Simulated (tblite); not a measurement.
## Molecular dynamics, with input and output: C4H13NOSi (part 1 of 2)

The run: molecular dynamics of C4H13NOSi, SMILES CCO[Si@H](N)CC. Method and program: GFN2-xTB Langevin dynamics, gas phase (tblite 0.8.0).

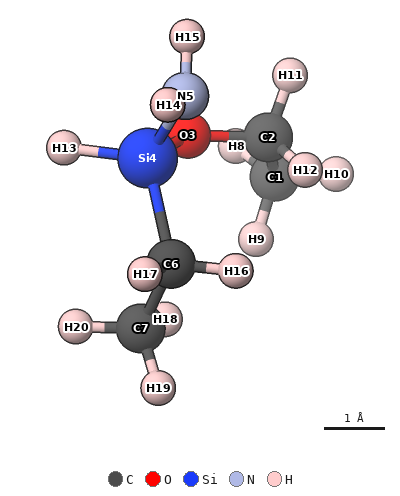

**Figure 1.** The starting structure (ball-and-stick view, seen at a tilt; atoms are numbered from 1 in the order of the input).

### Results in brief

| quantity | value |
| --- | --- |
| outcome | finished |
| mean temperature over the second half | 343 K |
| trajectory | 41 frames kept, 1000 fs |
| hardware | 1 CPU thread, shared host |
| wall time | 79 s (CPU time 47 s; the host was busy) |
| peak memory | 0.18 GiB |

### Input file
```
{"job": {"kind": "md", "xc": "GFN2-xTB", "basis": "xTB", "temperature": 300, "steps": 2000, "every": 50}, "charge": 0, "multiplicity": 1}
C      2.305482    -1.481842     0.402996
C      1.835911    -0.033794     0.354637
O      0.997735     0.160926    -0.752142
Si    -0.429692     0.922016    -0.870069
N     -0.242110     2.591791    -0.453351
C     -1.763980     0.273307     0.326119
C     -2.099028    -1.196438     0.095817
H      2.778404    -1.748244    -0.538729
H      1.457546    -2.143669     0.561632
H      3.018101    -1.617019     1.212555
H      2.697612     0.637531     0.249867
H      1.317126     0.222536     1.283796
H     -0.701474     0.591000    -2.268110
H     -1.055288     3.184758    -0.433674
H      0.529088     3.092405    -0.866551
H     -1.426656     0.400017     1.357527
H     -2.678519     0.859556     0.231247
H     -1.202966    -1.808953     0.165621
H     -2.817274    -1.555790     0.832179
H     -2.525167    -1.339416    -0.894402
```

The first line tells a small driver script what to run in tblite; the rest is the geometry in Å.

Launched with:
```bash
OMP_NUM_THREADS=1 python <driver script> task.json out
```

### The program's output
```
t/fs     T/K      E/eV
    0.0   246.4   -652.19590
   25.0   228.2   -651.79751
   50.0   159.2   -651.67050
   75.0   206.8   -651.70576
  100.0   269.8   -651.76742
  125.0   269.6   -651.59912
  150.0   227.3   -651.31135
  175.0   307.5   -651.55450
  200.0   294.0   -651.59000
  225.0   211.6   -651.38494
  250.0   294.3   -651.44344
  275.0   302.8   -651.35041
  300.0   310.8   -651.38265
  325.0   343.4   -651.53858
  350.0   287.4   -651.30806
  375.0   269.3   -651.27029
  400.0   350.6   -651.38646
  425.0   366.0   -651.47245
  450.0   383.5   -651.42258
  475.0   471.9   -651.57146
  500.0   305.3   -651.33692
  525.0   307.0   -651.68371
  550.0   301.7   -651.39924
  575.0   352.8   -651.40449
  600.0   344.8   -651.33675
  625.0   374.4   -651.45004
  650.0   343.6   -651.43071
  675.0   333.2   -651.47413
  700.0   366.7   -651.38620
  725.0   336.9   -651.05923
  750.0   368.5   -651.09929
  775.0   394.9   -651.36015
  800.0   344.4   -651.21908
  825.0   350.1   -651.33830
  850.0   361.8   -651.32814
  875.0   289.1   -651.26623
  900.0   285.6   -651.21787
  925.0   331.1   -651.27675
  950.0   398.3   -651.45889
  975.0   331.4   -651.32523
 1000.0   382.0   -651.49278
```

### Trajectory as extended XYZ (Å, eV, eV/Å), 24 of the 41 frames kept, from step=0 to step=40
```
20
Properties=species:S:1:pos:R:3:forces:R:3 step=0 time_fs=0.0 energy=-652.19590 temperature=246.4
C     2.3055   -1.4818    0.4030   -0.0007  -0.0030   0.0037
C     1.8359   -0.0338    0.3546    0.0029  -0.0059  -0.0032
O     0.9977    0.1609   -0.7521    0.0013   0.0039  -0.0045
Si   -0.4297    0.9220   -0.8701   -0.0065  -0.0025  -0.0066
N    -0.2421    2.5918   -0.4534   -0.0044  -0.0055  -0.0033
C    -1.7640    0.2733    0.3261    0.0011   0.0005  -0.0038
C    -2.0990   -1.1964    0.0958    0.0032   0.0036  -0.0001
H     2.7784   -1.7482   -0.5387    0.0007   0.0067   0.0059
H     1.4575   -2.1437    0.5616    0.0031   0.0010  -0.0056
H     3.0181   -1.6170    1.2126   -0.0072  -0.0016  -0.0014
H     2.6976    0.6375    0.2499    0.0038  -0.0031  -0.0021
H     1.3171    0.2225    1.2838    0.0044   0.0064  -0.0002
H    -0.7015    0.5910   -2.2681   -0.0019   0.0003   0.0088
H    -1.0553    3.1848   -0.4337   -0.0021  -0.0028   0.0049
H     0.5291    3.0924   -0.8666    0.0034  -0.0044   0.0041
H    -1.4267    0.4000    1.3575   -0.0059   0.0046  -0.0010
H    -2.6785    0.8596    0.2312    0.0021   0.0033   0.0025
H    -1.2030   -1.8090    0.1656    0.0019   0.0011   0.0056
H    -2.8173   -1.5558    0.8322   -0.0033  -0.0019  -0.0023
H    -2.5252   -1.3394   -0.8944    0.0041  -0.0006  -0.0015
20
Properties=species:S:1:pos:R:3:forces:R:3 step=2 time_fs=50.0 energy=-651.67050 temperature=159.2
C     2.3673   -1.3114    0.5327    2.0856   0.5344  -0.4691
C     1.9372    0.1190    0.3085   -2.4563   0.0880   1.2630
O     0.9971    0.1706   -0.7525    1.2538  -0.3968   0.0768
Si   -0.4300    0.8871   -0.8588   -0.6343  -1.1780   0.3845
N    -0.2353    2.4942   -0.3599    0.3032   1.7350  -0.1623
C    -1.8124    0.1715    0.2986   -0.6013   0.4147   0.6881
C    -2.2179   -1.2700   -0.0632    1.0739   0.5723  -0.5658
H     3.1846   -1.5562   -0.1819   -0.0870   0.1677   0.6801
H     1.5992   -1.9521    0.2153   -1.2184  -0.7968   0.2740
H     2.6978   -1.4301    1.5771   -0.1916  -0.2817  -0.6482
H     2.7142    0.8326    0.1352    0.6170   0.2582  -0.2009
H     1.3676    0.4362    1.2460    0.7332  -0.0778  -0.8093
H    -0.5981    0.5329   -2.2585   -0.2551   0.0559  -0.1848
H    -0.9805    3.1110   -0.6292   -0.4050   0.1525   0.2451
H     0.6059    3.0044   -0.6336   -0.0953  -0.4902   0.1931
H    -1.6313    0.2715    1.4044    0.3419  -0.2570  -0.9417
H    -2.7396    0.7674    0.2024    0.4051   0.0310  -0.3330
H    -1.5561   -1.9957    0.4243    0.0513   0.1668  -0.4898
H    -3.2017   -1.4733    0.3053   -0.6075  -0.1474  -0.1483
H    -2.1448   -1.3118   -1.1822   -0.3130  -0.5507   1.1484
20
Properties=species:S:1:pos:R:3:forces:R:3 step=3 time_fs=75.0 energy=-651.70576 temperature=206.8
C     2.3773   -1.3091    0.6116    0.2155   0.9002  -2.0182
C     1.9372    0.1298    0.3504   -1.6675   0.6705   0.3368
O     0.9680    0.1064   -0.7200    0.8907  -0.0482   0.7581
Si   -0.4298    0.8923   -0.8075   -0.4634   0.5467  -0.6686
N    -0.2613    2.5602   -0.4063    0.7005   0.1244   0.0784
C    -1.8284    0.1566    0.1966   -0.2549  -0.2658   1.1896
C    -2.1601   -1.2977   -0.1758    1.0868   0.3073  -0.5393
H     3.0574   -1.4865   -0.2178    0.7690  -0.2968   0.2912
H     1.5862   -1.9800    0.3284   -0.6607  -0.1767   0.7852
H     2.8230   -1.4460    1.5634    0.1617  -0.2625   0.5616
H     2.7105    0.8081   -0.0174    0.3254  -0.2742   0.2425
H     1.4772    0.6257    1.2679    0.4195  -0.6407  -0.8900
H    -0.7570    0.7056   -2.2195    0.1483  -0.1150  -0.1536
H    -0.9652    3.2111   -0.1253   -0.3402  -0.1156  -0.0024
H     0.5138    3.0654   -0.8183   -0.1631  -0.1554   0.0942
H    -1.5630    0.1855    1.2612    0.1255  -0.1639   0.0253
H    -2.7119    0.7840    0.1902   -0.2661   0.0374  -0.5039
H    -1.4364   -1.9638    0.3389   -0.4144   0.2899  -0.5522
H    -3.1497   -1.5731    0.1387   -0.3551  -0.1050  -0.0203
H    -2.0454   -1.3943   -1.2844   -0.2574  -0.2563   0.9854
20
Properties=species:S:1:pos:R:3:forces:R:3 step=5 time_fs=125.0 energy=-651.59912 temperature=269.6
C     2.3923   -1.3710    0.6604    1.0858   0.9656  -0.1295
C     1.9988    0.1269    0.4195    0.7630  -1.0759  -1.9674
O     1.0012    0.1191   -0.5756   -1.1719   0.6674  -0.2592
Si   -0.4541    0.8842   -0.8650    1.8959   0.3733   0.2482
N    -0.3697    2.5306   -0.3441    0.2042   0.5807  -0.3679
C    -1.8586    0.2126    0.1347   -0.3231  -1.0530  -0.2887
C    -2.0507   -1.2297   -0.3379   -1.9297  -0.1336   1.6942
H     2.3541   -1.9349   -0.2856   -0.0416   0.3363   0.4916
H     1.7333   -1.8175    1.4043    0.1070   0.0534  -0.2270
H     3.4445   -1.3695    1.0338   -0.8164  -0.2491  -0.1743
H     2.8288    0.7828    0.0111   -0.4040  -0.9321   0.3290
H     1.7158    0.5468    1.3342   -0.8167   0.7378   1.2840
H    -0.6125    0.7858   -2.3158    0.1183  -0.2556   0.0970
H    -1.1976    2.9945    0.0152    0.3122  -0.1164  -0.2378
H     0.1256    3.1323   -1.0017   -0.2502  -0.0254   0.5369
H    -1.7176    0.2067    1.1989    0.3026   0.1177   0.4973
H    -2.7735    0.7481   -0.0494   -0.3759   0.2687  -0.0739
H    -1.1507   -1.8095   -0.2753    0.1749  -0.1168  -0.4371
H    -2.8183   -1.7058    0.3142    0.5970  -0.0567   0.2080
H    -2.6041   -1.2374   -1.2480    0.5685  -0.0862  -1.2233
20
Properties=species:S:1:pos:R:3:forces:R:3 step=7 time_fs=175.0 energy=-651.55450 temperature=307.5
C     2.5074   -1.2066    0.8662   -0.1001   2.0210   1.6672
C     2.0098    0.1978    0.4036    0.1213  -1.9565  -1.2007
O     0.8340    0.0216   -0.3651    0.9607   0.0262   0.4555
Si   -0.3842    0.9313   -0.8763    0.1066   0.5459  -0.2581
N    -0.3801    2.5779   -0.2827   -1.9168  -0.4314  -0.5946
C    -1.8627    0.0759   -0.1040   -1.5588  -1.2290   0.7162
C    -2.1732   -1.3906   -0.5389    1.4824   0.4196  -0.9346
H     2.4114   -1.8091    0.0438   -0.1524  -1.7221  -1.7083
H     1.9082   -1.5817    1.7194    0.2693   0.2617  -0.6225
H     3.5513   -1.1414    1.1753   -0.1325  -0.0045  -0.0037
H     2.7625    0.7299   -0.1555    0.4977  -0.1391  -0.8414
H     1.8842    0.7929    1.2299   -0.9998   1.4335   2.1523
H    -0.4142    1.0201   -2.3664    0.1199  -0.3094   0.3156
H    -1.1272    3.1250   -0.7441    0.6184  -0.3762   0.6224
H     0.4245    3.1375   -0.2813    1.1810   0.5115   0.0081
H    -1.7917    0.0417    1.0027    0.1873   0.2067  -0.4832
H    -2.7715    0.6255   -0.3084   -0.2275   0.4159  -0.0579
H    -1.2432   -1.9586   -0.2953   -0.8529   0.0949  -0.5018
H    -3.0206   -1.8849   -0.0828   -0.0604   0.3563   0.4281
H    -2.3775   -1.4020   -1.6400    0.4566  -0.1249   0.8416
20
Properties=species:S:1:pos:R:3:forces:R:3 step=9 time_fs=225.0 energy=-651.38494 temperature=211.6
C     2.4280   -1.1038    1.0432    1.0946  -1.3423  -1.9708
C     2.0263    0.1655    0.3726    0.5338   2.5866  -0.2973
O     0.8454    0.0429   -0.3635    0.4526  -1.0084   0.0653
Si   -0.4324    0.9043   -0.8090   -0.3584   0.0570  -0.6886
N    -0.0737    2.4685   -0.2161   -0.7323   0.6991   0.2085
C    -2.0426    0.1026   -0.2049   -0.1801  -0.6149  -0.4395
C    -2.1929   -1.3400   -0.7899   -1.6375   0.6668   0.2161
H     2.6577   -1.9065    0.2248   -0.2049   1.2989   1.5269
H     1.6316   -1.4506    1.6211   -1.2937  -0.6696   0.8143
H     3.2675   -0.9540    1.7063    0.3482  -0.0203  -0.1928
H     2.8578    0.5667   -0.3140   -0.8639  -0.6264   0.5623
H     1.9086    1.0000    1.1515   -0.0300  -0.9074  -0.6741
H    -0.5488    1.0116   -2.3026    0.2211  -0.3144   0.3254
H    -0.5698    3.2568   -0.6021    0.0042  -0.0146   0.1814
H     0.8989    2.6691   -0.1908    0.5847   0.2731   0.0641
H    -2.1478    0.0353    0.8568    0.5216  -0.1680   0.8980
H    -2.9648    0.6754   -0.4338    0.6416  -0.2357  -0.5807
H    -1.4380   -2.0902   -0.6240    0.5659   0.3505   0.6827
H    -3.1459   -1.7144   -0.2620    1.1134   0.1295  -1.5354
H    -2.2069   -1.2600   -1.9008   -0.7809  -0.1397   0.8341
20
Properties=species:S:1:pos:R:3:forces:R:3 step=10 time_fs=250.0 energy=-651.44344 temperature=294.3
C     2.3663   -1.1271    1.0757   -1.3864  -0.2400   0.0937
C     1.9866    0.1940    0.3353    1.1020  -0.7238  -0.1230
O     0.8417   -0.0993   -0.3948   -0.4232   0.7348  -0.0216
Si   -0.3914    0.9035   -0.7921   -0.2099   0.5396   0.5161
N    -0.0237    2.5329   -0.1458    0.2234  -1.4512  -0.5388
C    -2.0797    0.1170   -0.2272    0.7254   1.1860   0.9648
C    -2.1823   -1.2451   -0.8427   -0.9162  -1.4932  -0.5311
H     2.4080   -1.9570    0.3339    0.0688   0.7480   0.4355
H     1.6039   -1.4584    1.8480    0.6635   0.7075  -0.9249
H     3.3007   -1.0304    1.5748    0.7017   0.0671   0.2529
H     2.8537    0.4001   -0.4002   -1.0447  -0.0497   0.8396
H     1.8428    1.1076    0.9732    0.1868  -0.9810  -0.2893
H    -0.3055    0.7218   -2.2440   -0.1621   0.2847  -0.1608
H    -0.7205    3.2513   -0.0898   -0.1087   0.0395  -0.1428
H     0.8534    2.8984   -0.5143   -0.4622   0.0129   0.2026
H    -2.1658   -0.0316    0.8545    0.5044   0.2429   0.1035
H    -2.9855    0.7485   -0.4272    0.8576  -0.5949  -0.4143
H    -1.3297   -1.9954   -0.7872   -0.6351   1.5147   0.2230
H    -3.0267   -1.7408   -0.2752    0.5374   0.1416  -1.2625
H    -2.3801   -1.0726   -1.9263   -0.2224  -0.6855   0.7775
20
Properties=species:S:1:pos:R:3:forces:R:3 step=12 time_fs=300.0 energy=-651.38265 temperature=310.8
C     2.2716   -1.2135    1.1238    0.8599  -0.9397  -0.5516
C     1.9406    0.0463    0.3120   -0.4394  -1.0600   0.1254
O     0.8346   -0.1608   -0.5598    0.3959   0.4295   0.4799
Si   -0.3292    0.9783   -0.8767    0.6657  -1.2671   0.4738
N    -0.1432    2.4260    0.0014   -0.1192   1.3671   0.8432
C    -1.8661    0.1801   -0.0793    0.7431  -0.8031   1.2142
C    -2.2243   -1.0678   -0.8991   -1.2380   0.6858  -0.3877
H     2.1489   -2.0646    0.4226    0.4526   0.3365   0.3471
H     1.5938   -1.4411    1.9278   -0.3210   0.3831   0.3233
H     3.3281   -1.2143    1.5509   -1.3511   0.1674  -0.7265
H     2.8044    0.2653   -0.3001    0.2531   0.3991  -0.1527
H     1.6727    0.8342    0.9859    0.2127   0.7528   0.2644
H    -0.0429    1.1316   -2.2708   -0.3662   0.2648  -0.6004
H    -0.7554    2.5339    0.8060    0.1884  -0.0432  -0.2065
H     0.0874    3.3658   -0.3155    0.0580  -0.6942  -0.1893
H    -1.5906   -0.0811    1.0453   -0.5591   0.1665  -2.0869
H    -2.6388    0.9087   -0.0019   -0.9021   0.2648  -0.1191
H    -1.4408   -1.7519   -0.7278    0.9370  -0.7363  -0.3869
H    -3.1483   -1.6170   -0.6733   -0.0148   0.4907   0.5674
H    -2.3598   -0.8044   -1.9755    0.5444  -0.1647   0.7689
20
Properties=species:S:1:pos:R:3:forces:R:3 step=14 time_fs=350.0 energy=-651.30806 temperature=287.4
C     2.2590   -1.3453    0.9572   -2.8278   0.0547   1.2428
C     2.2574   -0.0411    0.2047   -0.2170   0.0604  -0.0167
O     1.0024    0.0514   -0.5038    1.6222  -0.3688   0.5055
Si   -0.3048    0.9741   -0.7268   -0.6939  -0.2914  -0.4760
N    -0.2698    2.5101    0.0110   -0.6820   0.1286   1.7779
C    -2.0444    0.1850   -0.2393    0.8988   0.0926  -1.5702
C    -2.4468   -1.1574   -0.8765    1.4135  -0.8251   1.9470
H     2.1093   -2.1782    0.2977   -0.4107  -0.2804  -0.3151
H     1.3874   -1.2560    1.7184    0.9381  -0.5213  -1.3081
H     3.0624   -1.5972    1.5717    1.7317   0.2118   0.6370
H     3.1615   -0.0301   -0.4504   -0.9229   0.2779  -0.1750
H     2.3712    0.7587    0.9567   -0.2065   0.1567  -0.4761
H    -0.1904    1.2879   -2.1244   -0.0920   0.0279  -0.5964
H    -0.4512    2.5738    1.0221    0.0736   0.0234  -0.8038
H     0.2766    3.2880   -0.2672    0.4045   0.3104  -0.3510
H    -1.9167    0.0546    0.7918   -0.2054  -0.4178   1.6812
H    -2.9057    0.8417   -0.3817    0.4381   0.2793  -0.0734
H    -1.6394   -1.9576   -0.7519   -0.8401   1.1782  -0.4019
H    -3.2828   -1.5205   -0.2891   -0.3418  -0.2167  -0.0841
H    -2.7418   -1.0668   -1.8805   -0.0804   0.1196  -1.1436
20
Properties=species:S:1:pos:R:3:forces:R:3 step=16 time_fs=400.0 energy=-651.38646 temperature=350.6
C     2.3063   -1.4733    0.8214    1.7256  -0.1609   0.2215
C     2.1944   -0.1339    0.0593    1.3537  -0.8421  -0.5923
O     0.9635    0.0705   -0.5687    0.0928  -0.2940  -0.2976
Si   -0.3634    0.9956   -0.7410   -0.1325   0.8105   0.9145
N    -0.2067    2.5366    0.1626   -0.3791  -1.8229  -0.5497
C    -1.9869    0.2147   -0.0503    0.9348  -0.3556   0.7176
C    -2.4288   -1.0499   -0.7772    1.2377   0.3560  -0.4794
H     2.6486   -2.3761    0.2599   -0.3866   1.0312  -0.0355
H     1.3651   -1.6495    1.2000   -2.0883  -0.7216   0.8622
H     2.9889   -1.4224    1.7086   -0.3746   0.3428  -0.8418
H     3.0821   -0.2037   -0.6616   -1.2644   0.6830   0.1794
H     2.3681    0.6862    0.7370    0.1747   0.3375   0.3532
H    -0.4467    1.0789   -2.1947    0.0794   0.1007  -0.1363
H    -0.9207    3.2380    0.2667    0.0267  -0.2017  -0.2117
H     0.6842    2.9337   -0.0032    0.6496   0.6709  -0.0086
H    -1.6772   -0.1786    0.9621   -0.8726   0.9651  -0.4860
H    -2.7755    0.9784   -0.0288    0.2317  -0.4470   0.3757
H    -1.6420   -1.7561   -0.6007    0.4907  -0.6938   0.1840
H    -3.3199   -1.5009   -0.3868   -0.6261   0.1981  -0.2352
H    -2.3675   -0.9097   -1.8573   -0.8734   0.0437   0.0661
20
Properties=species:S:1:pos:R:3:forces:R:3 step=17 time_fs=425.0 energy=-651.47245 temperature=366.0
C     2.2034   -1.4551    0.7348    0.9253   0.2238   0.5274
C     2.0506   -0.1017    0.0129    0.8710  -0.6081   1.0828
O     0.8724   -0.0678   -0.6874   -0.2137   0.4050  -0.6784
Si   -0.3214    1.0519   -0.6642    0.6226  -2.4840   0.2903
N    -0.0550    2.4917    0.1526   -0.4341   2.5383   1.5558
C    -1.8471    0.1751    0.0226   -0.6292  -0.2867   0.9692
C    -2.3956   -1.0022   -0.8005    1.2039  -0.9102   1.1949
H     2.3741   -2.3053    0.0632    0.0082   0.5069   0.0218
H     1.3109   -1.6434    1.2793   -0.7506  -0.2541   0.4896
H     3.0447   -1.3955    1.4717   -0.5893  -0.0787  -0.7031
H     2.9916   -0.0122   -0.5461   -0.4475   0.4062  -0.7470
H     2.0278    0.7246    0.7343    0.2860  -0.1695   0.2007
H    -0.4714    1.4083   -2.0145   -0.1838   0.3627  -1.3266
H    -0.9266    3.0602    0.1732    1.1206  -0.4110   0.0901
H     0.4887    2.7217    0.9986   -0.4353  -0.5315  -0.8613
H    -1.7461   -0.1555    1.1347   -0.2546   0.6775  -1.7326
H    -2.5830    0.9942   -0.0595   -0.1909  -0.4695   0.5536
H    -1.6516   -1.8515   -0.7579   -0.8047   0.7079   0.1465
H    -3.3521   -1.3473   -0.3652    0.4563   0.1755  -0.6129
H    -2.4262   -0.7366   -1.8345   -0.5602   0.1994  -0.4609
20
Properties=species:S:1:pos:R:3:forces:R:3 step=19 time_fs=475.0 energy=-651.57146 temperature=471.9
C     2.1601   -1.4351    0.5898   -1.2983  -0.6161   1.2842
C     2.0310   -0.1093   -0.0939    0.3227   0.7060  -1.1490
O     0.8079    0.0069   -0.7709    0.5832  -0.9165  -0.2854
Si   -0.3746    1.0751   -0.6336    0.2356   1.3843   0.2723
N     0.1967    2.2071    0.5501    0.8435   1.3324  -0.3607
C    -1.8609    0.1392    0.0444    0.1680   0.2635   0.5531
C    -2.4281   -0.8420   -0.9514   -1.6231   1.4507  -0.7141
H     1.9176   -2.3181   -0.0541   -0.0013   0.9925   0.4571
H     1.4234   -1.3713    1.4695    1.1022  -0.6252  -1.0964
H     3.1727   -1.5662    0.9472    0.0477  -0.0016   0.2487
H     2.8200    0.0007   -0.8544    0.0091  -0.0670  -0.0858
H     2.1518    0.7541    0.5814   -0.1467  -0.3515   0.1301
H    -0.3987    1.8696   -1.8723   -0.2590  -0.3102  -0.0019
H     0.7016    3.0973    0.3250   -0.8717  -1.3909   0.1865
H    -0.2229    2.2830    1.4473   -0.2954   0.1165   0.4299
H    -1.5146   -0.3992    0.9093    0.5569  -0.5837   0.4008
H    -2.6461    0.7457    0.5179    0.0052   0.1467  -0.7333
H    -1.7861   -1.2573   -1.6974    0.7693  -0.1313   0.0303
H    -2.9484   -1.6069   -0.4385   -0.4474  -0.9818   0.3969
H    -3.1997   -0.2718   -1.5160    0.2995  -0.4167   0.0366
```
